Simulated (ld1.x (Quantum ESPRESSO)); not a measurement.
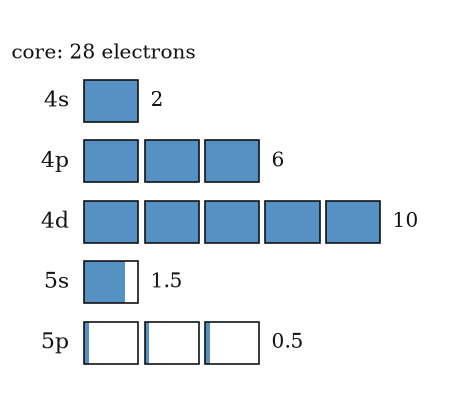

Figure 1. The valence shells of the reference configuration: a box for each of the 2l + 1 orbitals, shaded by the share of the shell that is filled, with the electron count at the right.

## Run report: Cd, pseudopotential generation (part 1 of 2)

System: cadmium (Cd, Z = 48), core [Ar] 3d10, reference valence 4s2 4p6 4d10 5s1.5 5p0.5, valence charge 20.
Method: TM potential, revPBE, scalar-relativistic, made with ld1.x (Quantum ESPRESSO) 7.5.

**Results in brief**

- outcome: generated; the pseudo-atom misses its reference levels by up to 0.41 eV (5s, which has no pseudo-wave of its own)
- reference test: the pseudo-atom misses its own reference levels by up to 0.41 eV
- cutoffs needed: 120 Ry and 200 Ry (the cutoffs, on a coarse ladder, from which the occupation-weighted sum of valence levels, in a spherical-Bessel basis at the reference potential, stays within 10 and 1 mRy of its value at 400 Ry); ghost states and empty shells don't enter this sum
- ghost test: no ghost state below the valence levels in the p, d, s, f channels (spherical-Bessel basis up to 400 Ry, 20 bohr box)
- largest excitation error: -1170 meV (all-electron minus pseudo) for 4s2 4p6 4d10 5s0 5p0, out of 7 test configurations
- range over which the phases arctan(r u′/u) at the test radius agree within 0.05 rad (a looser test near the poles than one of phase shifts): s: up to about -0.8 Ry; p: up to about 0.3 Ry; d: up to about 4.9 Ry
- hardware: 1 CPU thread, shared host
- wall time: 1.9 s

**Remarks**

An excitation error of 1170 meV in its own tests makes this a poorly transferable potential.

**The input**
```
 &input
   title='Cd', zed=48., rel=1, dft='REVPBE', iswitch=3,
   config='[Kr] 4d10 5s1.5 5p0.5',
   nld=3, rlderiv=1.80, eminld=-10.0, emaxld=5.0, deld=0.04
 /
 &inputp
   pseudotype=2, tm=.true., lloc=0,
   nlcc=.false.,
   file_pseudopw='Cd.UPF', file_wfcaegen='ae.wfc', file_wfcncgen='nc.wfc', file_beta='beta', file_chi='chi'
 /
3
4P  2  1   6.00   0.00  1.55  1.55  0.0
4D  3  2  10.00   0.00  1.65  1.65  0.0
4S  1  0   2.00   0.00  1.15  1.15  0.0
 &test
   configts(1)='4s2 4p6 4d10 5s1.5 5p0.5'
 /
```

**Input of the test run**
```
 &input
   title='Cd', zed=48., rel=1, dft='REVPBE', iswitch=2,
   config='[Kr] 4d10 5s1.5 5p0.5'
 /
 &test
   file_pseudo='Cd.UPF', nconf=8,
   configts(1)='4s2 4p6 4d10 5s1.5 5p0.5',
   configts(2)='4s2 4p6 4d10 5s2 5p0',
   configts(3)='4s2 4p6 4d10 5s1 5p0',
   configts(4)='4s2 4p6 4d10 5s0 5p0',
   configts(5)='4s2 4p6 4d9 5s2 5p0',
   configts(6)='4s2 4p6 4d10 5s1.5 5p0',
   configts(7)='4s2 4p5 4d10 5s2 5p0',
   configts(8)='4s2 4p6 4d10 5s0 5p2'
 /
```

Launched with:
```bash
ld1.x < Cd.in > Cd.out
```

**The program's output**
```
     Program LD1 v.7.5
     --------------------------- All-electron run ----------------------------

     Cd
     scalar relativistic calculation

     atomic number is 48.00
     dft =REVPBE   lsd =0 sic =0 latt =0  beta=0.20 tr2=1.0E-14
     Exchange-correlation= REVPBE
                           (   1   4   4   4   0   0   0)
     mesh =1239 r(mesh) =  99.86297 a.u. xmin = -7.00 dx = 0.01250
     1 Ry =  13.60569312 eV, c = 137.03599908

     n l     nl                  e(Ry)          e(Ha)          e(eV)
     1 0     1S 1( 2.00)     -1949.7625      -974.8813    -26527.8707
     2 0     2S 1( 2.00)      -289.5278      -144.7639     -3939.2262
     2 1     2P 1( 6.00)      -259.7689      -129.8845     -3534.3360
     3 0     3S 1( 2.00)       -54.0256       -27.0128      -735.0557
     3 1     3P 1( 6.00)       -44.2652       -22.1326      -602.2586
     4 0     4S 1( 2.00)        -7.8606        -3.9303      -106.9488
     4 1     4P 1( 6.00)        -4.9980        -2.4990       -68.0012
     3 2     3D 1(10.00)       -29.0024       -14.5012      -394.5980
     4 2     4D 1(10.00)        -0.9358        -0.4679       -12.7321
     5 0     5S 1( 1.50)        -0.4596        -0.2298        -6.2526
     5 1     5P 1( 0.50)        -0.1179        -0.0589        -1.6037

     final scf error:  2.0E-15 reached in  39 iterations

     Etot =  -11189.602958 Ry,   -5594.801479 Ha, -152242.304014 eV

     Ekin =   11643.849248 Ry,    5821.924624 Ha,  158422.639645 eV
     Encl =  -27050.962259 Ry,  -13525.481130 Ha, -368047.091179 eV
     Eh   =    4526.506917 Ry,    2263.253459 Ha,   61586.264037 eV
     Exc  =    -308.996865 Ry,    -154.498432 Ha,   -4204.116517 eV

     normalization and overlap integrals

     s(1S/1S) =  1.000000  <r> =   0.0304  <r2> =    0.0012  r(max) =   0.0196
     s(2S/2S) =  1.000000  <r> =   0.1316  <r2> =    0.0204  r(max) =   0.1112
     s(2P/2P) =  1.000000  <r> =   0.1149  <r2> =    0.0161  r(max) =   0.0888
     s(3S/3S) =  1.000000  <r> =   0.3582  <r2> =    0.1468  r(max) =   0.3218
     s(3P/3P) =  1.000000  <r> =   0.3570  <r2> =    0.1480  r(max) =   0.3178
     s(4S/4S) =  1.000000  <r> =   0.8794  <r2> =    0.8761  r(max) =   0.7916
     s(4P/4P) =  1.000000  <r> =   0.9604  <r2> =    1.0569  r(max) =   0.8427
     s(3D/3D) =  1.000000  <r> =   0.3347  <r2> =    0.1333  r(max) =   0.2668
     s(4D/4D) =  1.000000  <r> =   1.2833  <r2> =    2.0076  r(max) =   0.9790
     s(5S/5S) =  1.000000  <r> =   2.8532  <r2> =    9.4321  r(max) =   2.3194
     s(5P/5P) =  1.000000  <r> =   4.4793  <r2> =   24.3886  r(max) =   3.2505

     ------------------------ End of All-electron run ------------------------

     --------------------- Generating NC pseudopotential ---------------------

      Generating local pot.: lloc=0, matching radius rcloc =   1.1500

      Wfc   4P  rcut= 1.535  Using Troullier-Martins method

      Wfc   4D  rcut= 1.655  Using Troullier-Martins method

     ------------------- End of pseudopotential generation -------------------

     --------------------------- All-electron run ----------------------------

     Cd
     scalar relativistic calculation

     atomic number is 48.00
     dft =REVPBE   lsd =0 sic =0 latt =0  beta=0.20 tr2=1.0E-14
     Exchange-correlation= REVPBE
                           (   1   4   4   4   0   0   0)
     mesh =1239 r(mesh) =  99.86297 a.u. xmin = -7.00 dx = 0.01250
     1 Ry =  13.60569312 eV, c = 137.03599908

     n l     nl                  e(Ry)          e(Ha)          e(eV)
     1 0     1S 1( 2.00)     -1949.7625      -974.8813    -26527.8707
     2 0     2S 1( 2.00)      -289.5278      -144.7639     -3939.2262
     2 1     2P 1( 6.00)      -259.7689      -129.8845     -3534.3360
     3 0     3S 1( 2.00)       -54.0256       -27.0128      -735.0557
     3 1     3P 1( 6.00)       -44.2652       -22.1326      -602.2586
     4 0     4S 1( 2.00)        -7.8606        -3.9303      -106.9488
     4 1     4P 1( 6.00)        -4.9980        -2.4990       -68.0012
     3 2     3D 1(10.00)       -29.0024       -14.5012      -394.5980
     4 2     4D 1(10.00)        -0.9358        -0.4679       -12.7321
     5 0     5S 1( 1.50)        -0.4596        -0.2298        -6.2526
     5 1     5P 1( 0.50)        -0.1179        -0.0589        -1.6037

     final scf error:  2.0E-15 reached in  39 iterations

     Etot =  -11189.602958 Ry,   -5594.801479 Ha, -152242.304014 eV

     Ekin =   11643.849248 Ry,    5821.924624 Ha,  158422.639645 eV
     Encl =  -27050.962259 Ry,  -13525.481130 Ha, -368047.091179 eV
     Eh   =    4526.506917 Ry,    2263.253459 Ha,   61586.264037 eV
     Exc  =    -308.996865 Ry,    -154.498432 Ha,   -4204.116517 eV

     normalization and overlap integrals

     s(1S/1S) =  1.000000  <r> =   0.0304  <r2> =    0.0012  r(max) =   0.0196
     s(2S/2S) =  1.000000  <r> =   0.1316  <r2> =    0.0204  r(max) =   0.1112
     s(2P/2P) =  1.000000  <r> =   0.1149  <r2> =    0.0161  r(max) =   0.0888
     s(3S/3S) =  1.000000  <r> =   0.3582  <r2> =    0.1468  r(max) =   0.3218
     s(3P/3P) =  1.000000  <r> =   0.3570  <r2> =    0.1480  r(max) =   0.3178
     s(4S/4S) =  1.000000  <r> =   0.8794  <r2> =    0.8761  r(max) =   0.7916
     s(4P/4P) =  1.000000  <r> =   0.9604  <r2> =    1.0569  r(max) =   0.8427
     s(3D/3D) =  1.000000  <r> =   0.3347  <r2> =    0.1333  r(max) =   0.2668
     s(4D/4D) =  1.000000  <r> =   1.2833  <r2> =    2.0076  r(max) =   0.9790
     s(5S/5S) =  1.000000  <r> =   2.8532  <r2> =    9.4321  r(max) =   2.3194
     s(5P/5P) =  1.000000  <r> =   4.4793  <r2> =   24.3886  r(max) =   3.2505

     ------------------------ End of All-electron run ------------------------

     Computing logarithmic derivative in   1.79511
     Computing logarithmic derivative in   1.79511
     Computing the partial wave expansion
       no projector for channel:   0
     R is outside the sphere for l=    1 j= 0.00
     R is outside the sphere for l=    2 j= 0.00

     ---------------------- Testing the pseudopotential ----------------------

     Cd
     scalar relativistic calculation

     atomic number is 48.00   valence charge is 20.00
     dft =REVPBE   lsd =0 sic =0 latt =0  beta=0.20 tr2=1.0E-14
     mesh =1239 r(mesh) =  99.86297 xmin = -7.00 dx = 0.01250

     n l     nl             e AE (Ry)        e PS (Ry)    De AE-PS (Ry)
     1 0     4S   1( 2.00)       -7.86059       -7.86064        0.00004
     2 1     4P   1( 6.00)       -4.99800       -4.99800        0.00000
     3 2     4D   1(10.00)       -0.93579       -0.93580        0.00001
     2 0     5S   1( 1.50)       -0.45955       -0.48984        0.03028  !
     3 1     5P   1( 0.50)       -0.11787       -0.12691        0.00904  !

     eps = 5.2E-15  iter = 18

     Etot =  -11189.602958 Ry,   -5594.801479 Ha, -152242.304014 eV
     Etotps =  -335.856567 Ry,    -167.928283 Ha,   -4569.561379 eV

     Ekin =     121.733675 Ry,      60.866837 Ha,    1656.271022 eV
     Encl =    -703.025892 Ry,    -351.512946 Ha,   -9565.154547 eV
     Ehrt =     289.145559 Ry,     144.572780 Ha,    3934.025744 eV
     Ecxc =     -30.460873 Ry,     -15.230436 Ha,    -414.441290 eV
     Epseu=     -13.249035 Ry,      -6.624518 Ha,    -180.262308 eV

     ---------------------- End of pseudopotential test ----------------------
```

**Output of the test run (extracts)**
```
     ---------------------- Testing the pseudopotential ----------------------

     Cd
     scalar relativistic calculation

     atomic number is 48.00   valence charge is 20.00
     dft =REVPBE   lsd =0 sic =0 latt =0  beta=0.20 tr2=1.0E-14
     mesh =1239 r(mesh) =  99.86297 xmin = -7.00 dx = 0.01250

     n l     nl             e AE (Ry)        e PS (Ry)    De AE-PS (Ry)
     1 0     4S   1( 2.00)       -7.86059       -7.86064        0.00004
     2 1     4P   1( 6.00)       -4.99800       -4.99800        0.00000
     3 2     4D   1(10.00)       -0.93579       -0.93580        0.00001
     2 0     5S   1( 1.50)       -0.45955       -0.48984        0.03028  !
     3 1     5P   1( 0.50)       -0.11787       -0.12691        0.00904  !

     eps = 4.8E-15  iter = 18

     Etot =  -11189.602958 Ry,   -5594.801479 Ha, -152242.304014 eV
     Etotps =  -335.856567 Ry,    -167.928283 Ha,   -4569.561379 eV

     Ekin =     121.733675 Ry,      60.866837 Ha,    1656.271023 eV
     Encl =    -703.025892 Ry,    -351.512946 Ha,   -9565.154547 eV
     Ehrt =     289.145559 Ry,     144.572780 Ha,    3934.025744 eV
     Ecxc =     -30.460873 Ry,     -15.230436 Ha,    -414.441290 eV
     Epseu=     -13.249035 Ry,      -6.624518 Ha,    -180.262308 eV

     ---------------------- End of pseudopotential test ----------------------

     ---------------------- Testing the pseudopotential ----------------------

     Cd
     scalar relativistic calculation

     atomic number is 48.00   valence charge is 20.00
     dft =REVPBE   lsd =0 sic =0 latt =0  beta=0.20 tr2=1.0E-14
     mesh =1239 r(mesh) =  99.86297 xmin = -7.00 dx = 0.01250

     n l     nl             e AE (Ry)        e PS (Ry)    De AE-PS (Ry)
     1 0     4S   1( 2.00)       -7.78226       -7.78152       -0.00074
     2 1     4P   1( 6.00)       -4.91932       -4.91861       -0.00070
     3 2     4D   1(10.00)       -0.85918       -0.85898       -0.00020
     2 0     5S   1( 2.00)       -0.40873       -0.43829        0.02956  !
     3 1     5P   1( 0.00)       -0.08363       -0.09204        0.00842  !

     eps = 6.6E-15  iter = 20

     Etot =  -11189.769555 Ry,   -5594.884778 Ha, -152244.570683 eV
     Etotps =  -336.033784 Ry,    -168.016892 Ha,   -4571.972542 eV
     dEtot_ae =      -0.166597 Ry
     dEtot_ps =      -0.177217 Ry,   Delta E=       0.010620 Ry

     Ekin =     121.517312 Ry,      60.758656 Ha,    1653.327251 eV
     Encl =    -704.521017 Ry,    -352.260509 Ha,   -9585.496758 eV
     Ehrt =     290.675895 Ry,     145.337947 Ha,    3954.847019 eV
     Ecxc =     -30.534174 Ry,     -15.267087 Ha,    -415.438603 eV
     Epseu=     -13.171799 Ry,      -6.585899 Ha,    -179.211452 eV

     ---------------------- End of pseudopotential test ----------------------

     ---------------------- Testing the pseudopotential ----------------------

     Cd
     scalar relativistic calculation

     atomic number is 48.00   valence charge is 20.00
     dft =REVPBE   lsd =0 sic =0 latt =0  beta=0.20 tr2=1.0E-14
     mesh =1239 r(mesh) =  99.86297 xmin = -7.00 dx = 0.01250

     n l     nl             e AE (Ry)        e PS (Ry)    De AE-PS (Ry)
     1 0     4S   1( 2.00)       -8.42980       -8.44953        0.01973  !
     2 1     4P   1( 6.00)       -5.56820       -5.58755        0.01934  !
     3 2     4D   1(10.00)       -1.50259       -1.52039        0.01780  !
     2 0     5S   1( 1.00)       -0.94843       -0.99636        0.04794  !
     3 1     5P   1( 0.00)       -0.53415       -0.55980        0.02565  !

     eps = 6.6E-15  iter = 22

     Etot =  -11189.097265 Ry,   -5594.548633 Ha, -152235.423717 eV
     Etotps =  -335.322693 Ry,    -167.661347 Ha,   -4562.297663 eV
     dEtot_ae =       0.505693 Ry
     dEtot_ps =       0.533873 Ry,   Delta E=      -0.028181 Ry

     Ekin =     121.766987 Ry,      60.883493 Ha,    1656.724255 eV
     Encl =    -691.415569 Ry,    -345.707785 Ha,   -9407.188058 eV
     Ehrt =     277.744333 Ry,     138.872167 Ha,    3778.904164 eV
     Ecxc =     -30.123464 Ry,     -15.061732 Ha,    -409.850611 eV
     Epseu=     -13.294980 Ry,      -6.647490 Ha,    -180.887413 eV

     ---------------------- End of pseudopotential test ----------------------
```

(Continued in part 2.)
